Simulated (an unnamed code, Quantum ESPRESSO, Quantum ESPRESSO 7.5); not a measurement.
# honeycomb GaN, 2 layers, AB stacking in a field-effect set-up

Aim: where the induced charge goes and how the bands change when honeycomb GaN, 2 layers, AB stacking is doped by a gate.

Method: plane-wave DFT, PBE, GBRV ultrasoft pseudopotentials (geometry by the unnamed code with PAW datasets; geometry under PBE-D3(BJ)), in Quantum ESPRESSO 7.5.

## Step 1: Starting point

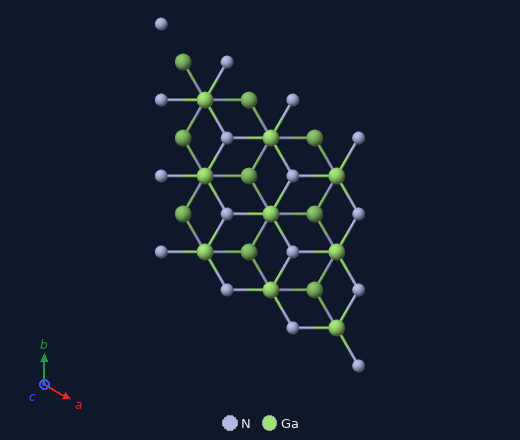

The cell as given, from above (nitrogen light blue, gallium green). 3×3×1 cells are drawn. Bonds to atoms that aren't drawn are left out. Some periodic images of atoms are drawn too.

The cell holds 4 atoms: 2 N and 2 Ga. Cell: a = 3.210 Å, b = 3.210 Å, c = 25.300 Å, α = 90.0°, β = 90.0°, γ = 120.0°. It derives from GaN. Vacuum lies along c.

This sheet is a model structure: its symmetry is held, and its stability is not tested here.

## Step 2: Relaxation with the unnamed code

A relaxation in the unnamed code fixes the structure of this slab for the runs on it.

File input.yaml:

```yaml
crystal:
  lattice:
    - [3.21, 0.0, 0.0]
    - [-1.605, 2.7799415461, 0.0]
    - [0.0, 0.0, 25.3]
  atoms:
    - { symbol: "N", position: [0.6666666667, 0.3333333333, 0.4347826087] }
    - { symbol: Ga, position: [0.3333333333, 0.6666666667, 0.4347826087] }
    - { symbol: "N", position: [0.0, 0.0, 0.5652173913] }
    - { symbol: Ga, position: [0.6666666667, 0.3333333333, 0.5652173913] }
kpoints:
  mp_grid: { grid: [12, 12, 1] }
hamiltonian:
  xc: pbe
  dispersion: d3bj
scf:
  occupations: { method: fermi_dirac, width: 0.05 }
  convergence: { dr2_threshold: 1.0e-08 }
efield:
  axis: 3
  dipole_correction: true
  ramp_position: 0.97
  ramp_width: 0.04
relax:
  f_tol: 0.01
  cell: { fix: [c, alpha, beta] }
output:
  write_potential: true
  write_density: true
  volumetric_format: npy
```

Started as:

```
> dft run input.yaml --threads 4 --pin off --max-ram 8192MiB --backend cpu --events-out ev --progress --plain --runs-dir out
```

Numbers of over 12 decimals in the logs are rounded to 6 here.

What it wrote:

```text
Warning: relax.cell: scf.convergence.dr2_threshold = 1e-8 eV is looser than the 4e-10 eV advised for a relaxation that steers and ends on the stress (1e-10 eV for each atom of the cell: 4). What an SCF threshold leaves in a stress goes as its square root, and in the free energy as the threshold itself, and one threshold admits the most on a small cell: [figures from the program's tests cut] Set scf.convergence.dr2_threshold to 4e-10 eV or tighter. The threshold is an SCF's pass mark: one that does not reach it within its budget of iterations ends unconverged, or closes short of it on a stop that the run arms, and scf.convergence.dr2_threshold's page says what that costs each kind of run
Engine: dft, aarch64-unknown-linux-gnu
Pseudopotentials: kind: paw
Pseudopotential: N, paw, valence charge 5, recommended cutoff 420 eV (normal), N.paw
Pseudopotential: Ga, paw, valence charge 13, recommended cutoff 420 eV (normal), Ga.paw
Functional definition: PBE
  parameter kappa = 0.804
  parameter beta = 0.066725
  exchange = pbe_x(kappa = kappa, mu = beta*pi^2/3)
  correlation = pbe_c(beta = beta)
Crystal: 4 atoms, lattice volume = 225.767 Å³
Basis set: ecut = 420 eV, 4477 PW (Γ), exchange–correlation on 48×48×360 points (8 copies of the dense FFT grid, shifted against one another)
Bands: 22, of which v1, the nominal top of the filled ones, is band 18 counted from 1 (17 counted from 0)
Symmetry: 6 space group operations
Space group: P3m1 (ITA 156), of the structure as read, at distance tolerance 6.1e-5 Å
k-points: 19 of 144 (time reversal used)
Non-local potential: N, projectors of the file, l = 0: 2, l = 1: 2, l = 2: 1
Non-local potential: Ga, projectors of the file, l = 0: 2, l = 1: 2, l = 2: 3, l = 3: 1
PAW form: soft (Blöchl's): semilocal exchange-correlation on the pseudo side does not see the compensation charge
PAW one-centre angular grid: N, 110 points (default); XC on 64 Gauss nodes
PAW one-centre angular grid: Ga, 590 points (default); XC on 64 Gauss nodes
Initial density: superposition of atomic densities (neutral atoms: chi_scale 0, normalization atom), corrected by the library's trained network
Initial wavefunctions: pseudopotential atomic-orbital guess
Functional: x = pbe(κ = 0.804, μ = 0.219515), c = pbe(β = 0.066725)
SCF iter   1: F=—  HF=-8334.998626 eV  |F-HF|=—  |Δ(HF+E_count)|=         —  Δρ=2.21e-3  dr2=3.07e-2  ethr=1.77e-3  p=-0.007 e·Å  D=-5.82e-3 V/Å  ΔV_dip=0.15 eV  dr2_dipole=3.01e-4  V_vac-E_F(+/−)=3.93/3.79 eV  ⟨swp⟩=6.5  Hψ=2072  notcnv=0
efield: sawtooth ramp at fractional position 0.9700 (set: `efield.ramp_position`, or a place that a band, a saddle search or an elastic batch's reference lends), width 0.0400; the density the first Hamiltonian is built on has a dipole p = -0.007 e·Å; the dipole correction subtracts the counter field D = -5.82e-3 V/Å, which shifts the + side's vacuum level by +0.15 eV against the − side's; the planar-averaged density in the ramp window peaks in size at 1.4e-5 e/Å³
preconditioner: auto → none  [insulator: Δε(μ)=1.762 eV  Ē_g=14.960 eV  σ=0.050 eV  W_gap=1.00  n_scr=16 (ndim 8)  ℏωp=14.8 eV  f_vac=0.718  D(μ)=0.00/eV (n_scr^D=0)  ε∞_Penn≈2.0]
SCF iter   2: F=—  HF=-8334.995227 eV  |F-HF|=—  |Δ(HF+E_count)|=   3.40e-3  Δρ=1.72e-3  dr2=1.51e-2  ethr=8.53e-5  p=-0.021 e·Å  D=-1.68e-2 V/Å  ΔV_dip=0.43 eV  dr2_dipole=2.24e-4  V_vac-E_F(+/−)=4.50/4.08 eV  ⟨swp⟩=3.0  Hψ=1022  notcnv=0
SCF iter   3: F=—  HF=-8334.991667 eV  |F-HF|=—  |Δ(HF+E_count)|=   3.56e-3  Δρ=4.93e-4  dr2=4.56e-4  ethr=4.18e-5  p=-0.014 e·Å  D=-1.13e-2 V/Å  ΔV_dip=0.29 eV  dr2_dipole=1.33e-5  V_vac-E_F(+/−)=4.33/4.04 eV  ⟨swp⟩=2.1  Hψ=619  notcnv=0
SCF iter   4: F=—  HF=-8334.992038 eV  |F-HF|=—  |Δ(HF+E_count)|=   3.71e-4  Δρ=2.63e-4  dr2=4.60e-4  ethr=1.27e-6  p=-0.019 e·Å  D=-1.55e-2 V/Å  ΔV_dip=0.39 eV  dr2_dipole=7.35e-5  V_vac-E_F(+/−)=4.43/4.04 eV  ⟨swp⟩=2.2  Hψ=776  notcnv=0
SCF iter   5: F=—  HF=-8334.991943 eV  |F-HF|=—  |Δ(HF+E_count)|=   9.51e-5  Δρ=5.40e-5  dr2=6.32e-6  ethr=1.27e-6  p=-0.016 e·Å  D=-1.28e-2 V/Å  ΔV_dip=0.32 eV  dr2_dipole=3.29e-7  V_vac-E_F(+/−)=4.42/4.10 eV  ⟨swp⟩=2.1  Hψ=544  notcnv=0
SCF iter   6: F=—  HF=-8334.991918 eV  |F-HF|=—  |Δ(HF+E_count)|=   2.51e-5  Δρ=3.33e-5  dr2=3.48e-6  ethr=1.76e-8  p=-0.016 e·Å  D=-1.31e-2 V/Å  ΔV_dip=0.33 eV  dr2_dipole=1.01e-7  V_vac-E_F(+/−)=4.43/4.09 eV  ⟨swp⟩=2.0  Hψ=761  notcnv=0
SCF iter   7: F=—  HF=-8334.991919 eV  |F-HF|=—  |Δ(HF+E_count)|=   5.89e-7  Δρ=7.31e-6  dr2=1.20e-7  ethr=9.68e-9  p=-0.016 e·Å  D=-1.30e-2 V/Å  ΔV_dip=0.33 eV  dr2_dipole=5.09e-10  V_vac-E_F(+/−)=4.43/4.10 eV  ⟨swp⟩=2.4  Hψ=728  notcnv=0
SCF iter   8: F=-8334.991919 eV  HF=-8334.991919 eV  |F-HF|=9.74e-9  |Δ(HF+E_count)|=   2.06e-7  Δρ=2.06e-6  dr2=6.37e-9  ethr=2.78e-11  p=-0.016 e·Å  D=-1.30e-2 V/Å  ΔV_dip=0.33 eV  dr2_dipole=6.99e-11  V_vac-E_F(+/−)=4.43/4.10 eV  ⟨swp⟩=7.0  Hψ=3046  notcnv=0
SCF 1 converged in 8 iterations: F = -8334.991919 eV  dr2 = 6.37e-9
  greatest PAW one-centre occupation: 0.996 electrons in one spin orbital (limit 2), on the Ga atom at site 1 (counted from 0), in its partial waves of l = 2
relax step   1: F+E_penalty+E_count = -8334.99191895 eV  Δ(F+E_penalty+E_count) = +0.000e0 eV  max|allowed force component| = 1.429e-1 eV/Å  Δτ_max = 0.0000 Å  P = -0.108 GPa  Ω = 225.767 Å³  fix = [c, alpha, beta]  reactions: c -0.205 GPa  (8 SCF iters, accepted)
Crystal: 4 atoms, lattice volume = 225.676 Å³
Initial density: handed on by an earlier stage of this run
Initial wavefunctions: those handed on with the density
iter 1 solved again at ethr=1.31e-3 eV; its pass at ethr=3.10e-3 eV (dr2=4.72e-1 eV) is discarded
SCF iter   1: F=—  HF=-8335.103873 eV  |F-HF|=—  |Δ(HF+E_count)|=         —  Δρ=1.51e-2  dr2=4.77e-1  ethr=1.31e-3  p=-0.016 e·Å  D=-1.30e-2 V/Å  ΔV_dip=0.33 eV  dr2_dipole=2.20e-3  V_vac-E_F(+/−)=4.45/4.12 eV  ⟨swp⟩=1.0  Hψ=2517  notcnv=0
efield: sawtooth ramp at fractional position 0.9700 (set: `efield.ramp_position`, or a place that a band, a saddle search or an elastic batch's reference lends), width 0.0400; the density the first Hamiltonian is built on has a dipole p = -0.016 e·Å; the dipole correction subtracts the counter field D = -1.30e-2 V/Å, which shifts the + side's vacuum level by +0.33 eV against the − side's; the planar-averaged density in the ramp window peaks in size at 7.6e-6 e/Å³
preconditioner: auto → none  [insulator: Δε(μ)=1.905 eV  Ē_g=15.316 eV  σ=0.050 eV  W_gap=1.00  n_scr=16 (ndim 8)  ℏωp=14.8 eV  f_vac=0.738  D(μ)=0.00/eV (n_scr^D=0)  ε∞_Penn≈1.9]
[...]
SCF iter   9: F=-8335.004825 eV  HF=-8335.004825 eV  |F-HF|=4.06e-10  |Δ(HF+E_count)|=   1.58e-8  Δρ=2.17e-6  dr2=6.08e-9  ethr=2.78e-11  p=-0.030 e·Å  D=-2.39e-2 V/Å  ΔV_dip=0.60 eV  dr2_dipole=2.38e-11  V_vac-E_F(+/−)=4.60/3.99 eV  ⟨swp⟩=9.0  Hψ=2984  notcnv=0
SCF 3 converged in 9 iterations: F = -8335.004825 eV  dr2 = 6.08e-9
relax step   3: F+E_penalty+E_count = -8335.00482526 eV  Δ(F+E_penalty+E_count) = -4.105e-3 eV  max|allowed force component| = 2.318e-2 eV/Å  Δτ_max = 0.0930 Å  P = +0.007 GPa  Ω = 225.754 Å³  energy of the carried Pulay correction = +8.000e-6 eV  fix = [c, alpha, beta]  reactions: c -0.068 GPa  (9 SCF iters, accepted)
[...]
relax step   4: F+E_penalty+E_count = -8335.00554915 eV  Δ(F+E_penalty+E_count) = -7.239e-4 eV  max|allowed force component| = 4.149e-3 eV/Å  Δτ_max = 0.0225 Å  P = +0.043 GPa  Ω = 225.756 Å³  energy of the carried Pulay correction = +7.037e-6 eV  fix = [c, alpha, beta]  reactions: c -0.021 GPa  (8 SCF iters, accepted)
[...]
relax step   5: F+E_penalty+E_count = -8335.00403605 eV  Δ(F+E_penalty+E_count) = +1.513e-3 eV  max|allowed force component| = 1.826e-2 eV/Å  Δτ_max = 0.0022 Å  P = -0.215 GPa  Ω = 226.877 Å³  energy of the carried Pulay correction = -6.671e-4 eV  fix = [c, alpha, beta]  (7 SCF iters, rejected (line search))
[...]
relax step   6: F+E_penalty+E_count = -8335.00550390 eV  Δ(F+E_penalty+E_count) = +4.525e-5 eV  max|allowed force component| = 1.430e-3 eV/Å  Δτ_max = 0.0048 Å  P = -0.002 GPa  Ω = 225.986 Å³  energy of the carried Pulay correction = -1.316e-4 eV  fix = [c, alpha, beta]  reactions: c -0.013 GPa  (7 SCF iters, accepted)
Initial wavefunctions: pseudopotential atomic-orbital guess (no wavefunctions were taken with the density)
iter 1 solved again at ethr=5.07e-8 eV; its pass at ethr=3.10e-3 eV (dr2=1.83e-5 eV) is discarded
SCF iter   1: F=—  HF=-8335.004581 eV  |F-HF|=—  |Δ(HF+E_count)|=         —  Δρ=5.77e-5  dr2=1.63e-7  ethr=5.07e-8  p=-0.031 e·Å  D=-2.46e-2 V/Å  ΔV_dip=0.62 eV  dr2_dipole=2.67e-10  V_vac-E_F(+/−)=4.60/3.98 eV  ⟨swp⟩=4.3  Hψ=3701  notcnv=0
efield: sawtooth ramp at fractional position 0.9700 (set: `efield.ramp_position`, or a place that a band, a saddle search or an elastic batch's reference lends), width 0.0400; the density the first Hamiltonian is built on has a dipole p = -0.031 e·Å; the dipole correction subtracts the counter field D = -2.46e-2 V/Å, which shifts the + side's vacuum level by +0.62 eV against the − side's; the planar-averaged density in the ramp window peaks in size at 9.3e-6 e/Å³
preconditioner: auto → none  [insulator: Δε(μ)=1.682 eV  Ē_g=15.064 eV  σ=0.050 eV  W_gap=1.00  n_scr=16 (ndim 8)  ℏωp=14.8 eV  f_vac=0.727  D(μ)=0.00/eV (n_scr^D=0)  ε∞_Penn≈2.0]
SCF iter   2: F=—  HF=-8335.005223 eV  |F-HF|=—  |Δ(HF+E_count)|=   6.42e-4  Δρ=2.89e-5  dr2=4.20e-8  ethr=4.52e-10  p=-0.031 e·Å  D=-2.46e-2 V/Å  ΔV_dip=0.62 eV  dr2_dipole=2.19e-10  V_vac-E_F(+/−)=4.60/3.98 eV  ⟨swp⟩=2.6  Hψ=764  notcnv=0
SCF iter   3: F=—  HF=-8335.005602 eV  |F-HF|=—  |Δ(HF+E_count)|=   3.79e-4  Δρ=3.04e-6  dr2=2.31e-8  ethr=1.17e-10  p=-0.031 e·Å  D=-2.46e-2 V/Å  ΔV_dip=0.62 eV  dr2_dipole=3.78e-9  V_vac-E_F(+/−)=4.60/3.98 eV  ⟨swp⟩=3.1  Hψ=800  notcnv=0
SCF iter   4: F=-8335.005614 eV  HF=-8335.005614 eV  |F-HF|=3.54e-7  |Δ(HF+E_count)|=   1.17e-5  Δρ=4.50e-7  dr2=1.63e-9  ethr=2.78e-11  p=-0.031 e·Å  D=-2.46e-2 V/Å  ΔV_dip=0.62 eV  dr2_dipole=2.87e-10  V_vac-E_F(+/−)=4.60/3.98 eV  ⟨swp⟩=10.4  Hψ=3447  notcnv=0
SCF 7 converged in 4 iterations: F = -8335.005614 eV  dr2 = 1.63e-9
relax step   7: F+E_penalty+E_count = -8335.00561435 eV  Δ(F+E_penalty+E_count) = -1.105e-4 eV  max|allowed force component| = 1.434e-3 eV/Å  Δτ_max = 0.0000 Å  P = -0.003 GPa  Ω = 225.986 Å³  fix = [c, alpha, beta]  reactions: c -0.006 GPa  stress off target by 1.63e-3 GPa on what of the cell is left free  SCF on the basis re-selected at this cell (its energy is not comparable with the rows above)  (4 SCF iters)
basis re-selected at this cell: Δ(F+E_penalty+E_count) = -1.105e-4 eV, ΔP = -0.001 GPa vs the last step (what re-selecting the basis moved, of the pressure what is left beyond the Pulay correction that the steps carried, after the strain that the cell walked since its last selection, with what the two solves' SCF thresholds leave and, on support functions, any second-order correction that the steps lacked; it is no m [...]
WARN: The output density's exchange-correlation potential varies sharply where the density is thin. Do not read a vacuum level from v_tot or v_xc, or from such a field of the output density. On a cell that repeats whose density bears no net charge and no dipole along the vacuum's axis use v_es (v_loc + v_h of the components); under efield.dipole_correction with no amplitude use v_es + v_field, which holds any externa [...]
SCF converged after 4 iterations
Free energy (F): -8335.005614 eV
Harris-Foulkes:  -8335.005614 eV  (|F-HF|=3.54e-7)
Internal energy: -8335.005614 eV  (E = F + TS)
E sigma→0 (E₀):  -8335.005614 eV
Fermi energy:    -1.305090 eV
Dipole field:    D = -0.024626 V/Å  (p = -0.030755 e·Å, saw-weighted, corrected)
Work function:   Φ+ = 4.6029 eV   Φ− = 3.9799 eV
Levels:          The Fermi level and band energies are counted from a zero that moves with the ramp; work functions are not
--- Per-component energies (eV) ---
  E_band       = -435.241376
  E_kinetic    = 489.928222
  E_local      = -38430.825423  (includes V_loc(G=0)·N_el)
  E_nonlocal   = 946.131499
  E_hartree    = 18846.734762
  E_xc         = -255.850118
  E_vxc        = -265.551595  (∫ρ·V_xc dr)
  E_paw        = -4237.135277  (= ΣΔE_a)
  E_vpaw       = -868.620192  (= ΣTr[D̂ρ^β])
  E_aug_tail   = -0.000094  (compensation charges beyond the density's cutoff)
  E_efield     = 0.000379  (sawtooth field / dipole correction)
  E_vefield    = 0.222717  (∫n·V_field dr)
  E_ewald      = 14306.575934
  E_disp       = -0.565498  (pairwise vdW)
  E_smearing   = -0.000000  (= −TS)
  E_closure    = 0.000000  (closes the sum)
  Σ components = -8335.005614   (vs F -8335.005614, Δ=0.00e0)
--- Forces (eV/Å), atoms counted from 1 ---
  atom   1  N      0.00000000    -0.00000000     0.00086786
  atom   2  Ga     0.00000000     0.00000000     0.00144149
  atom   3  N     -0.00000000    -0.00000000    -0.00091510
  atom   4  Ga     0.00000000     0.00000000    -0.00136306
  max |Σ_I F_I| component: 3.12e-5 eV/Å
--- Stress (GPa, compression-positive) ---
       -0.001634       0.000000       0.000000
        0.000000      -0.001634       0.000000
        0.000000       0.000000      -0.005771
  P = ⅓ Tr σ = -0.0030 GPa (-0.030 kbar)
--- Band table (eV; the first three rows and the last of 19) ---
  k-point 0: bands = [... 14 lower, -2.9844, -2.9844, -2.4449, -2.4449, -0.5146, 0.8729, 2.3530, 2.9501]
  k-point 1: bands = [... 14 lower, -3.5200, -3.1278, -3.0324, -2.5856, -0.0118, 1.2585, 2.5100, 3.1033]
  k-point 2: bands = [... 14 lower, -4.2802, -3.5183, -3.4973, -2.9489, 0.8210, 1.9106, 2.9194, 3.4932]
  k-point 18: bands = [... 14 lower, -6.9328, -6.4174, -2.8330, -2.1972, 2.1414, 3.1508, 4.5603, 5.3755]
--- Relaxed structure (6 steps of the walk, 5 accepted, 1 SCFs on fresh bases) ---
  F+E_penalty+E_count = -8335.00561435 eV   max|allowed force component| = 1.434e-3 eV/Å   (the final SCF, on the basis selected at the relaxed cell)
  cell:  # Å, volume = 225.9857 Å³
    - [3.211552, 1.148638307104692e-19, 0]
    - [-1.605776, 2.781286, 0]
    - [0, 0, 25.3]
  atoms:
    - { symbol: N, position: [0.666667, 0.333333, 0.439236] }
    - { symbol: Ga, position: [0.333333, 0.666667, 0.439753] }
    - { symbol: N, position: [-2.312964634743448e-17, -1.8503717076008893e-17, 0.561232] }
    - { symbol: Ga, position: [0.666667, 0.333333, 0.559778] }
```

The job ended after 14 s (4 threads of Arm Neoverse V2, shared host; peak memory 0.51 GiB; 51 s of CPU time).

The steps of the relaxation:

```tsv
step	energy less that of the first step (eV)	largest force component (eV/Å)	pressure (GPa)	volume (Å³)
1	0.0000	0.1429	-0.11	225.77
2	-0.0088	0.0880	0.20	225.68
3	-0.0129	0.0232	0.01	225.75
4	-0.0136	0.0041	0.04	225.76
5	-0.0121	0.0183	-0.22	226.88
6	-0.0136	0.0014	0.00	225.99
7*	-0.0137	0.0014	0.00	225.99
```

Relaxation steps marked * repeat the geometry before them on a plane-wave basis chosen anew for their cell, so energy and pressure can jump there. Relaxation step 5 was tried and not accepted.

Forces are held to the 6 operations that the run works with; a distortion that breaks them can't arise in this run.

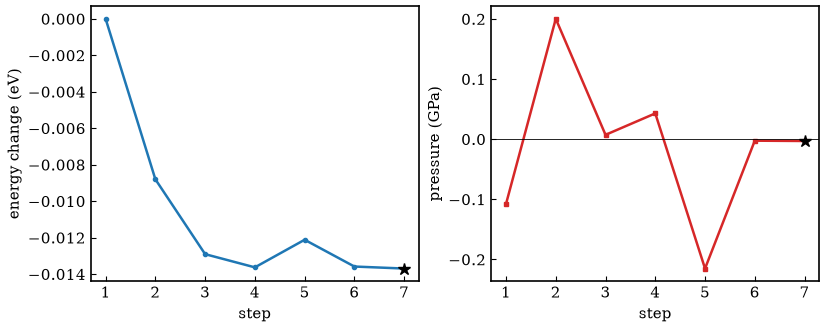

Energy and pressure along the relaxation. Stars mark steps on a basis chosen anew.

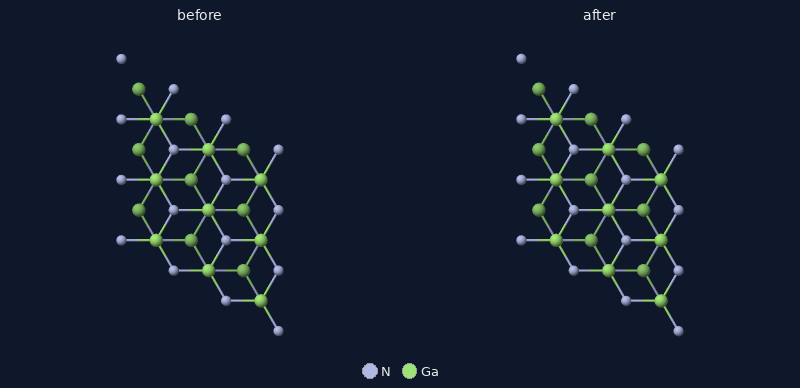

The structure before and after the relaxation, drawn at the same scale. Bonds to atoms that aren't drawn are left out.

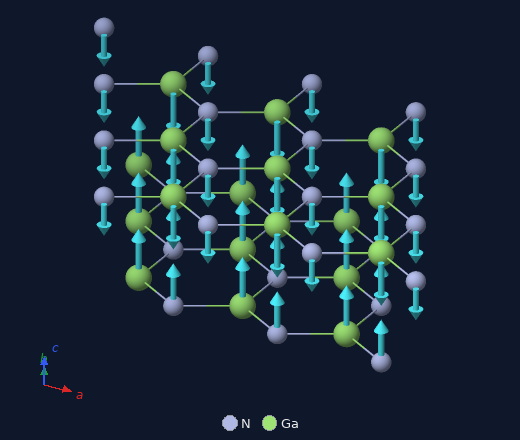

Displacements in the relaxation, exaggerated, measured against the changing cell; the longest in the cell stands for 0.14 Å. Bonds to atoms that aren't drawn are left out. 3×3×1 cells are drawn. Some periodic images of atoms are drawn too.

```tsv
cell as run	before	after	change
a (Å)	3.210	3.212	+0.0 %
b (Å)	3.210	3.212	+0.0 %
```

The atoms that moved most (Å, along periodic axes as changes of fractional coordinates times the final cell, across vacuum about the mean position):

```tsv
atom	dx	dy	dz	length
Ga4	0.000	0.000	-0.138	0.138
Ga2	0.000	0.000	0.126	0.126
N1	0.000	0.000	0.113	0.113
N3	0.000	0.000	-0.101	0.101
```

Final coordinates:

```xyz
4
Lattice="3.2116 0.0000 0.0000 -1.6058 2.7813 0.0000 0.0000 0.0000 25.3000" Properties=species:S:1:pos:R:3
N     1.6058    0.9271   11.1127
Ga    0.0000    1.8542   11.1258
N     0.0000    0.0000   14.1992
Ga    1.6058    0.9271   14.1624
```

Numbers from this step:

| Quantity | Value |
| --- | --- |
| free energy | -8335.0056 eV |
| Fermi energy | -1.305 eV |
| gap by band count | 1.683 eV |
| symmetry operations | 6 |
| dipole along the normal | -0.03075 e·Å |
| vacuum level at the upper face over a Fermi level inside the gap | 4.603 eV |
| vacuum level at the lower face over a Fermi level inside the gap | 3.980 eV |

[end of part 1 of 8]

[Logs are printed without paths, hosts, clocks, repeated set-up lines and the standing remarks that a program may print on its own settings, such as how far it seeks lower states.]

[Hosts, paths, dates, database ids (printed as entryN), source tags and the programs' standing remarks are cut or masked in the printed files.]

[Maps of the electrostatic potential energy from the unnamed code leave out the sawtooth potential of an applied field or a dipole correction, so their vacuum need not be flat; planar profiles and work functions include it.]
